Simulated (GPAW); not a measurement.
# Te K-edge XANES of TiTe2 (P-3m1), part 2 of 3

Aim: the near-edge shape at the Te K edge of TiTe2 (P-3m1), and what the core hole does to it.

GPAW 26.7.0; X-ray absorption from dipole matrix elements to empty bands, plane-wave PAW PBE.

So far. Step 2 (Ground state of the crystal): The mesh shows no gap, so the system is treated as a metal and the core electron is put at the Fermi level (neutral cell). Step 3 (Spectrum without a core hole, Te atom 1): Main maxima below 28 eV (height): 11.8 eV (1.14). A K edge sees empty p states on the absorber.

## 5. Spectrum with XCH, Te atom 1

The holes are 6.5 Å apart. In GPAW the data set carries the hole's charge, so charge=0 means a charged cell and charge=-1 a neutral one. The excited electron is kept in the cell, where it fills the lowest empty states and screens the hole. After the field has converged, empty bands are computed with the density fixed and the dipole matrix elements are summed.

Input file xas.py:

```python
import numpy as np
from ase import Atoms
from ase.parallel import parprint, paropen
from gpaw import GPAW, PW, FermiDirac, Mixer, MixerDif, setup_paths
from gpaw.test import gen
setup_paths.insert(0, '.')
gen('Te', name='fch1s', xcname='PBE', corehole=(1, 0, 1), write_xml=True)
from gpaw.mpi import world
world.barrier()

atoms = Atoms('Te6Ti3',
    cell=[[0, 0, 6.498],
     [-5.6655, 3.27097795, 0],
     [-5.6655, -3.27097795, 0]],
    scaled_positions=[[0.7372, 0.33333333, 0.66666667],
     [0.7372, 0.66666667, 0],
     [0.7372, 0, 0.33333333],
     [0.2628, 0, 0.66666667],
     [0.2628, 0.33333333, 0],
     [0.2628, 0.66666667, 0.33333333],
     [0, 0, 0],
     [0, 0.33333333, 0.33333333],
     [0, 0.66666667, 0.66666667]],
    pbc=True)
atoms.calc = calc = GPAW(legacy_gpaw=True, mode=PW(430, force_complex_dtype=True), xc='PBE', setups={0: 'fch1s'},
    kpts={'size': (4, 4, 4), 'gamma': True}, occupations=FermiDirac(0.1),
    charge=-1, mixer=Mixer(0.1, 5, 50), maxiter=150,
    convergence={'density': 0.0001, 'eigenstates': 1e-6}, txt='scf.txt')
energy = atoms.get_potential_energy() + calc.get_reference_energy()
ef = calc.get_fermi_level()
out = dict(energy=energy, fermi=ef, forces=atoms.get_forces().tolist())
parprint(f'all-electron energy {energy:.4f} eV, Fermi level {ef:.4f} eV')
ev = np.array([[calc.get_eigenvalues(k, s) for k in range(len(calc.get_ibz_k_points()))] for s in range(calc.get_number_of_spins())])
out['homo'], out['lumo'], out['counts'] = ev[ev < ef].max(), ev[ev > ef].min(), sorted(set((ev < ef).sum((0, 2)).tolist()))
out['filled'] = (ev[:, 0] < ef).sum(1).tolist()

from ase.units import Ha
from gpaw.xas import dipole_matrix_elements
nb = int(calc.get_number_of_electrons() / 2) + 161
top, nb = nb, nb + 8 + nb // 12
nscf = calc.fixed_density(kpts={'size': (4, 4, 4), 'gamma': True}, nbands=nb,
    convergence={'bands': top, 'eigenstates': 5e-3}, maxiter=60, txt='nscf.txt')
cell = atoms.cell.array
ops = [cell.T @ U.T @ np.linalg.inv(cell.T) for U in nscf.wfs.kd.symmetry.op_scc]
E = np.arange(-6, 34, 0.1)
fwhm = np.interp(E, [4, 25], [9.89, 9.89])
Y, X, zero, highest = 0, 0, 1e9, 1e9
for spin in range(nscf.get_number_of_spins()):
    wfs = nscf.wfs
    mine = wfs.bd.get_slice()  # this rank's bands
    A = dipole_matrix_elements(wfs.setups[0])
    eps = np.zeros((wfs.kd.nibzkpts, nb))
    d = np.zeros((3, A.shape[1], wfs.kd.nibzkpts, nb), complex)
    for kpt in wfs.kpt_u:
        if kpt.s == spin and 0 in kpt.P_ani:
            eps[kpt.k, mine] = kpt.eps_n * Ha
            d[:, :, kpt.k, mine] = (kpt.weight * wfs.nspins / 2) ** 0.5 * np.inner(A, kpt.P_ani[0])
    world.sum(eps)
    world.sum(d)
    T = np.einsum('amkn,bmkn->abkn', d, d.conj()).real
    T = sum(np.einsum('ai,ijkn,bj->abkn', R, T, R) for R in ops) / len(ops)
    empty = eps > ef
    zero, highest = min(zero, eps[empty].min()), min(highest, eps[:, top - 1].min())
    lines = [(eps, T, empty)] if spin == 0 else lines + [(eps, T, empty)]
for eps, T, empty in lines:
    f = np.einsum('aakn->akn', T).reshape(3, -1)
    x = eps.ravel() - zero
    w = np.interp(x, E, fwhm) / 2.35482
    g = np.exp(-0.5 * ((E[:, None] - x) / w) ** 2) / (w * (2 * np.pi) ** 0.5)
    Y = Y + (f * empty.ravel()) @ g.T
    X = X + (f * ~empty.ravel()) @ g.T
out.update(E=E.round(2).tolist(), xas=Y.tolist(), xes=X.tolist(), zero=zero, valid=highest - zero, nk=len(eps), nb=nb)
for i in range(0, len(E), 10):
    parprint(f'{E[i]:7.2f}', *(f'{v:10.3e}' for v in Y[:, i]))
import json
with paropen('out.json', 'w') as f:
    json.dump(out, f)
```

On the command line:

```console
$ OMP_NUM_THREADS=1 mpirun -n 4 gpaw python xas.py
```

Numbers of over 12 decimals in the logs are rounded to 6 here.

The log of the run:

```text
Input parameters:
  charge: -1
  convergence: {density: 0.0001,
                eigenstates: 1e-06}
  kpts: {gamma: True,
         size: (4, 4, 4)}
  maxiter: 150
  mixer: {backend: pulay,
          beta: 0.1,
          method: separate,
          nmaxold: 5,
          weight: 50}
  mode: {ecut: 430.0,
         force_complex_dtype: True,
         name: pw}
  occupations: {fixmagmom: False,
                name: fermi-dirac,
                width: 0.1}
  setups: {0: fch1s}
  xc: PBE

Initialize ...

[... PAW data sets ...]

Reference energy: -1146494.131059  # eV

Spin-paired calculation

[... convergence settings ...]
Symmetries present (total): 2
  [... symmetry matrices ...]

64 k-points: 4 x 4 x 4 Monkhorst-Pack grid + [1/8,1/8,1/8]
24 k-points in the irreducible part of the Brillouin zone
       k-points in crystal coordinates                weights
   0:     0.00000000    0.00000000    0.00000000          1/64
   1:     0.00000000    0.25000000   -0.25000000          2/64
   2:     0.00000000    0.25000000    0.00000000          4/64
   3:     0.00000000    0.25000000    0.25000000          2/64
   4:     0.00000000    0.50000000    0.00000000          2/64
   5:     0.00000000    0.50000000    0.25000000          4/64
   6:     0.00000000    0.50000000    0.50000000          1/64
   7:     0.25000000   -0.25000000    0.25000000          2/64
   8:     0.25000000    0.00000000    0.00000000          2/64
   9:     0.25000000    0.00000000    0.25000000          4/64
          ...
  23:     0.50000000    0.50000000    0.50000000          1/64

Wave functions: Plane wave expansion
  Cutoff energy: 430.000 eV
  Number of coefficients (min, max): 4840, 4893
  Pulay-stress correction: 0.000000 eV/Ang^3 (de/decut=0.000000)
  Using FFTW library
  Wavefunction extrapolation:
    Improved wavefunction reuse through dual PAW basis

Occupation numbers: Fermi-Dirac:
  width: 0.1000  # eV

Eigensolver
   Davidson(niter=2)

Densities:
  Coarse grid: 32*32*32 grid
  Fine grid: 64*64*64 grid
  Total Charge: 0.000000

Density mixing:
  Method: separate
  Backend: pulay
  Linear mixing parameter: 0.1
  old densities: 5
  Width of damping distribution: 1.1
  Damping of long wavelength oscillations: 50

[... Hamiltonian set-up ...]
Number of atoms: 9
Number of atomic orbitals: 63
Number of bands in calculation: 48
Number of valence electrons: 73
Bands to converge: occupied

... initialized

Initializing position-dependent things.

Density initialized from atomic densities
Creating initial wave functions:
  48 bands from LCAO basis set

                   Te

            Te       Te

              Te       Te

                Te
        Ti        Ti       Ti

Atomic positions and initial magnetic moments

Positions:
   0 Te    -5.665500   -1.090326    4.790326    ( 0.0000,  0.0000,  0.0000)
   1 Te    -3.777000    2.180652    4.790326    ( 0.0000,  0.0000,  0.0000)
   2 Te    -1.888500   -1.090326    4.790326    ( 0.0000,  0.0000,  0.0000)
   3 Te    -3.777000   -2.180652    1.707674    ( 0.0000,  0.0000,  0.0000)
   4 Te    -1.888500    1.090326    1.707674    ( 0.0000,  0.0000,  0.0000)
   5 Te    -5.665500    1.090326    1.707674    ( 0.0000,  0.0000,  0.0000)
   6 Ti     0.000000    0.000000    0.000000    ( 0.0000,  0.0000,  0.0000)
   7 Ti    -3.777000   -0.000000    0.000000    ( 0.0000,  0.0000,  0.0000)
   8 Ti    -7.554000    0.000000    0.000000    ( 0.0000,  0.0000,  0.0000)

Unit cell:
           periodic     x           y           z      points  spacing
  1. axis:    yes    0.000000    0.000000    6.498000    32     0.2031
  2. axis:    yes   -5.665500    3.270978    0.000000    32     0.1770
  3. axis:    yes   -5.665500   -3.270978    0.000000    32     0.1770

  Lengths:   6.498000   6.541956   6.541956
  Angles:   60.000000  90.000000  90.000000

Effective grid spacing dv^(1/3) = 0.1944

iter:   1   -56.579104
iter:   2   -55.898116   -1.27  -1.20
iter:   3   -54.907818   -1.07  -1.25
iter:   4   -54.931357   -2.53  -1.51
iter:   5   -54.885098   -2.66  -1.53
iter:   6   -54.922073   -2.04  -1.77
iter:   7   -54.894282   -2.20  -2.14
iter:   8   -54.885313   -2.53  -2.29
iter:   9   -54.876020c  -3.63  -2.46
iter:  10   -54.875098c  -3.63  -2.82
iter:  11   -54.874972c  -4.65  -3.10
iter:  12   -54.874929c  -5.25  -3.35
iter:  13   -54.874918c  -5.71  -3.57
iter:  14   -54.874918c  -6.18c -3.63
iter:  15   -54.874906c  -6.39c -3.66
iter:  16   -54.874897c  -6.78c -3.95
iter:  17   -54.874892c  -6.61c -4.14c

Converged after 17 iterations.

Dipole moment: (-0.000000, -0.142429, 0.231635) |e|*Ang

Energy contributions relative to reference atoms: (reference = -1146494.131059)

Kinetic:        +94.435741
Potential:      -95.986554
External:        +0.000000
XC:             -53.790448
Entropy (-ST):   -0.198677
Local:           +0.565707
SIC:             +0.000000
--------------------------
Free energy:    -54.974231
Extrapolated:   -54.874892

Showing only first 2 kpts
 Kpt  Band  Eigenvalues  Occupancy
  0    34      7.14493    0.18623
  0    35      7.15118    0.17594
  0    36      7.15118    0.17593
  0    37      7.43631    0.01108

  1    34      5.97119    1.99984
  1    35      5.99628    1.99980
  1    36      6.89438    1.11415
[...]
Fermi level: 6.91731

No gap
No difference between direct/indirect transitions

Forces in eV/Ang:
  0 Te    0.00000    0.00005   -0.30854
  1 Te    0.00002   -0.00000   -0.04581
  2 Te   -0.00002   -0.00000   -0.04581
  3 Te    0.07171   -0.04138   -0.07214
  4 Te   -0.07171   -0.04138   -0.07214
  5 Te    0.00000    0.08272   -0.07208
  6 Ti    0.00000   -0.42408    0.20564
  7 Ti    0.36736    0.21208    0.20564
  8 Ti   -0.36736    0.21208    0.20564
Scalar-relativistic atomic PBE calculation for Te (Tellurium, Z=52)
Core hole in 1s state (1s occupation: 1.0)
750 radial gridpoints.
|------------------------------------------------|
|------------------------------------------------|
[... the atom generator's iteration count ...]

Energy contributions:
-------------------------
Kinetic:    +5837.300854
XC:          -157.825395
Potential: -11297.295547
-------------------------
Total:      -5617.820089

state      eigenvalue         ekin         rmax
-----------------------------------------------
1s^1.0 : -1186.592786  1496.476856        0.018
2s^2.0 :  -185.199412   318.833754        0.100
2p^6.0 :  -168.155525   303.034527        0.080
3s^2.0 :   -37.696878    93.121434        0.288
3p^6.0 :   -31.889897    86.890351        0.280
3d^10.0:   -22.675085    79.763418        0.232
4s^2.0 :    -6.895748    26.345077        0.685
4p^6.0 :    -5.034984    22.890747        0.716
4d^10.0:    -2.209861    16.808328        0.777
5s^2.0 :    -0.953543     4.579225        1.703
5p^4.0 :    -0.564984     3.113453        1.982
-----------------------------------------------
(units: Bohr and Hartree)

Generating PAW setup
Kinetic energy of the core from tauc = 5976.270196
Cutoffs:
rc(s)=2.230
rc(p)=2.260
rc(d)=2.340
rc(vbar)=2.160
rc(comp)=2.160
rc(nct)=2.340

Kinetic energy of the core states: 5815.688593
Charge: 1.0
Core electrons: 45.0
Valence electrons: 6.0
Pseudo-core charge: 1.294972
Shape function alpha=2.143
Pseudo-electron charge 8.213287
state    eigenvalue         norm
--------------------------------
5s(2) :    -0.953543     1.327979
*s    :     0.046457
5p(4) :    -0.564984     1.065589
*p    :     0.435016
*d    :     0.000000
--------------------------------

Diagonalizing with gridspacing h=0.050

state   all-electron     PAW
-------------------------------
5s:      -0.953543    -0.958612
5p:      -0.564984    -0.567648
*d:                   -0.148396
*f:                   -0.023744
-------------------------------
all-electron energy -1146549.0060 eV, Fermi level 6.9173 eV
[...]
31.00  1.331e-08  1.332e-08  1.270e-08
  32.00  1.292e-08  1.293e-08  1.233e-08
  33.00  1.234e-08  1.236e-08  1.185e-08
```

It took 1.7 min on 4 MPI ranks of Intel Xeon Platinum 8559C (Emerald Rapids), shared host; peak memory 0.47 GiB.

The Te K spectrum, Te atom 1, excited-electron core hole (neutral cell) (energy from the lowest empty level; intensity scaled to a mean of 1 over the first 20 eV; polarised curves are means over the symmetry-equivalent atoms):

| E (eV) | isotropic | ε ⊥ c | ε ∥ c |
| --- | --- | --- | --- |
| -2.0 | 0.35 | 0.38 | 0.31 |
| -0.5 | 0.49 | 0.51 | 0.45 |
| 1.0 | 0.63 | 0.65 | 0.60 |
| 2.5 | 0.76 | 0.77 | 0.75 |
| 4.0 | 0.88 | 0.87 | 0.88 |
| 5.5 | 0.97 | 0.97 | 0.99 |
| 7.0 | 1.06 | 1.05 | 1.07 |
| 8.5 | 1.12 | 1.11 | 1.13 |
| 10.0 | 1.16 | 1.16 | 1.15 |
| 11.5 | 1.16 | 1.17 | 1.15 |
| 13.0 | 1.14 | 1.15 | 1.12 |
| 14.5 | 1.10 | 1.11 | 1.08 |
| 16.0 | 1.05 | 1.06 | 1.04 |
| 17.5 | 1.02 | 1.02 | 1.01 |
| 19.0 | 1.00 | 0.99 | 1.01 |
| 20.5 | 1.01 | 0.99 | 1.03 |
| 22.0 | 1.03 | 1.01 | 1.07 |
| 23.5 | 1.07 | 1.05 | 1.12 |
| 25.0 | 1.12 | 1.10 | 1.15 |
| 26.5 | 1.16 | 1.15 | 1.17 |
| 28.0 | 1.18 | 1.18 | 1.17 |
| 29.5 | 1.18 | 1.19 | 1.15 |
| 31.0 | 1.16 | 1.17 | 1.12 |

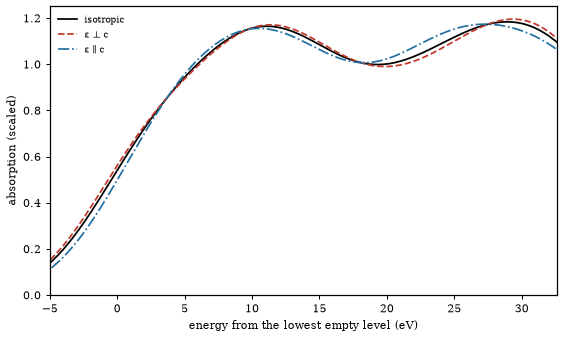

The Te K edge, Te atom 1, excited-electron core hole (neutral cell): main maxima at 11.2 eV.

Main maxima below 27 eV (height): 11.2 eV (1.16). 

## 6. Reference energy of the cell

The cell and mesh change for the next run, so it gets a reference energy of its own.

Input file scf.py:

```python
import numpy as np
from ase import Atoms
from ase.parallel import parprint, paropen
from gpaw import GPAW, PW, FermiDirac, Mixer, MixerDif, setup_paths
from gpaw.test import gen
setup_paths.insert(0, '.')
gen('Te', name='nch1s', xcname='PBE', corehole=(1, 0, 0), write_xml=True)
from gpaw.mpi import world
world.barrier()

atoms = Atoms('Te2Ti',
    cell=[[3.777, 0, 0],
     [-1.8885, 3.27097795, 0],
     [0, 0, 6.498]],
    scaled_positions=[[0.33333333, 0.66666667, 0.7372],
     [0.66666667, 0.33333333, 0.2628],
     [0, 0, 0]],
    pbc=True)
atoms.calc = calc = GPAW(legacy_gpaw=True, mode=PW(430, force_complex_dtype=True), xc='PBE', setups={0: 'nch1s'},
    kpts={'size': (7, 7, 4), 'gamma': True}, occupations=FermiDirac(0.1),
    charge=0, mixer=Mixer(0.1, 5, 50), maxiter=150,
    convergence={'density': 0.0001, 'eigenstates': 1e-6}, txt='scf.txt')
energy = atoms.get_potential_energy() + calc.get_reference_energy()
ef = calc.get_fermi_level()
out = dict(energy=energy, fermi=ef, forces=atoms.get_forces().tolist())
parprint(f'all-electron energy {energy:.4f} eV, Fermi level {ef:.4f} eV')
ev = np.array([[calc.get_eigenvalues(k, s) for k in range(len(calc.get_ibz_k_points()))] for s in range(calc.get_number_of_spins())])
out['homo'], out['lumo'], out['counts'] = ev[ev < ef].max(), ev[ev > ef].min(), sorted(set((ev < ef).sum((0, 2)).tolist()))
out['filled'] = (ev[:, 0] < ef).sum(1).tolist()
import json
with paropen('out.json', 'w') as f:
    json.dump(out, f)
```

On the command line:

```console
$ OMP_NUM_THREADS=1 mpirun -n 4 gpaw python scf.py
```

The log of the run:

```text
Input parameters:
  convergence: {density: 0.0001,
                eigenstates: 1e-06}
  kpts: {gamma: True,
         size: (7, 7, 4)}
  maxiter: 150
  mixer: {backend: pulay,
          beta: 0.1,
          method: separate,
          nmaxold: 5,
          weight: 50}
  mode: {ecut: 430.0,
         force_complex_dtype: True,
         name: pw}
  occupations: {fixmagmom: False,
                name: fermi-dirac,
[...]
5s(2) :    -0.554494     1.250797
*s    :     0.445506
5p(4) :    -0.218855     1.042763
*p    :     0.781145
*d    :     0.000000
--------------------------------

Diagonalizing with gridspacing h=0.050

state   all-electron     PAW
-------------------------------
5s:      -0.554494    -0.557554
5p:      -0.218855    -0.220050
*d:                    0.032254
*f:                    0.070321
-------------------------------
all-electron energy -392820.5157 eV, Fermi level 6.6363 eV
[key lines of the parts left out:]
Converged after 13 iterations.
Dipole moment: (-0.000000, 0.000000, 0.000000) |e|*Ang
Free energy:    -15.155382
Fermi level: 6.63630
```

Elapsed: 6.4 s, on 4 MPI ranks; peak memory 0.18 GiB; 24 s of CPU time.

## 7. Spectrum with XCH, Te atom 1

A smaller cell brings the holes closer; here they are 3.8 Å apart.

Changed against the first core-hole run: supercell atoms from 9 to 3; the field's mesh follows (4×4×4 to 7×7×4).

xas.py, as its differences from that of step 5:

```diff
@@ -10,18 +10,12 @@
 
-atoms = Atoms('Te6Ti3',
-    cell=[[0, 0, 6.498],
-     [-5.6655, 3.27097795, 0],
-     [-5.6655, -3.27097795, 0]],
-    scaled_positions=[[0.7372, 0.33333333, 0.66666667],
-     [0.7372, 0.66666667, 0],
-     [0.7372, 0, 0.33333333],
-     [0.2628, 0, 0.66666667],
-     [0.2628, 0.33333333, 0],
-     [0.2628, 0.66666667, 0.33333333],
-     [0, 0, 0],
-     [0, 0.33333333, 0.33333333],
-     [0, 0.66666667, 0.66666667]],
+atoms = Atoms('Te2Ti',
+    cell=[[3.777, 0, 0],
+     [-1.8885, 3.27097795, 0],
+     [0, 0, 6.498]],
+    scaled_positions=[[0.33333333, 0.66666667, 0.7372],
+     [0.66666667, 0.33333333, 0.2628],
+     [0, 0, 0]],
     pbc=True)
 atoms.calc = calc = GPAW(legacy_gpaw=True, mode=PW(430, force_complex_dtype=True), xc='PBE', setups={0: 'fch1s'},
-    kpts={'size': (4, 4, 4), 'gamma': True}, occupations=FermiDirac(0.1),
+    kpts={'size': (7, 7, 4), 'gamma': True}, occupations=FermiDirac(0.1),
     charge=-1, mixer=Mixer(0.1, 5, 50), maxiter=150,
@@ -38,5 +32,5 @@
 from gpaw.xas import dipole_matrix_elements
-nb = int(calc.get_number_of_electrons() / 2) + 161
+nb = int(calc.get_number_of_electrons() / 2) + 56
 top, nb = nb, nb + 8 + nb // 12
-nscf = calc.fixed_density(kpts={'size': (4, 4, 4), 'gamma': True}, nbands=nb,
+nscf = calc.fixed_density(kpts={'size': (7, 7, 4), 'gamma': True}, nbands=nb,
     convergence={'bands': top, 'eigenstates': 5e-3}, maxiter=60, txt='nscf.txt')
```

On the command line:

```console
$ OMP_NUM_THREADS=1 mpirun -n 4 gpaw python xas.py
```

The log of the run:

```text
Input parameters:
  charge: -1
  convergence: {density: 0.0001,
                eigenstates: 1e-06}
  kpts: {gamma: True,
         size: (7, 7, 4)}
  maxiter: 150
  mixer: {backend: pulay,
          beta: 0.1,
          method: separate,
          nmaxold: 5,
          weight: 50}
  mode: {ecut: 430.0,
         force_complex_dtype: True,
         name: pw}
  occupations: {fixmagmom: False,
[...]
*p    :     0.435016
*d    :     0.000000
--------------------------------

Diagonalizing with gridspacing h=0.050

state   all-electron     PAW
-------------------------------
5s:      -0.953543    -0.958612
5p:      -0.564984    -0.567648
*d:                   -0.148396
*f:                   -0.023744
-------------------------------
all-electron energy -360907.9350 eV, Fermi level 7.3311 eV
[...]
32.00  1.301e-08  1.301e-08  1.275e-08
  33.00  1.238e-08  1.238e-08  1.251e-08
[key lines of the parts left out:]
Converged after 19 iterations.
Dipole moment: (-0.080769, 0.046632, 0.254968) |e|*Ang
Free energy:    -24.609822
Fermi level: 7.33109
```

It took 14 s on 4 MPI ranks; peak memory 0.23 GiB.

These settings depart from the first run's and aren't meant as converged.

The scaled spectrum changes by 3 % r.m.s. The highest intensity below 24 eV goes from 11.2 eV (1.16) to 10.2 eV (1.18).

| E (eV) | first run | this run |
| --- | --- | --- |
| -2.0 | 0.35 | 0.33 |
| -0.5 | 0.49 | 0.47 |
| 1.0 | 0.63 | 0.61 |
| 2.5 | 0.76 | 0.76 |
| 4.0 | 0.88 | 0.89 |
| 5.5 | 0.97 | 1.00 |
| 7.0 | 1.06 | 1.09 |
| 8.5 | 1.12 | 1.15 |
| 10.0 | 1.16 | 1.18 |
| 11.5 | 1.16 | 1.17 |
| 13.0 | 1.14 | 1.13 |
| 14.5 | 1.10 | 1.07 |
| 16.0 | 1.05 | 1.02 |
| 17.5 | 1.02 | 0.99 |
| 19.0 | 1.00 | 0.98 |
| 20.5 | 1.01 | 1.01 |
| 22.0 | 1.03 | 1.05 |
| 23.5 | 1.07 | 1.11 |
| 25.0 | 1.12 | 1.17 |
| 26.5 | 1.16 | 1.22 |
| 28.0 | 1.18 | 1.23 |
| 29.5 | 1.18 | 1.22 |
| 31.0 | 1.16 | 1.18 |

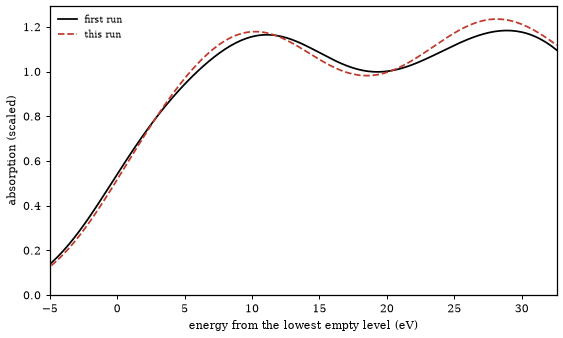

This run beside the first core-hole run.

[end of part 2 of 3]

[Banner, clock and machine lines of the logs are left out without a mark of their own.]

[Logs are printed without paths, hosts, clocks, repeated set-up lines and the standing remarks that a program may print on its own settings, such as how far it seeks lower states.]

[Hosts, paths, dates, database ids (printed as entryN), source tags and the programs' standing remarks are cut or masked in the printed files.]

[Lists of maxima count a maximum above −3 eV only where it reaches 4 % of the highest in the window and stands out from its surroundings by 2 % of it (1.5 % where it reaches 55 %); shoulders and weaker maxima are passed over, and of the rest the first, up to two pre-edge ones and the few strongest are named.]
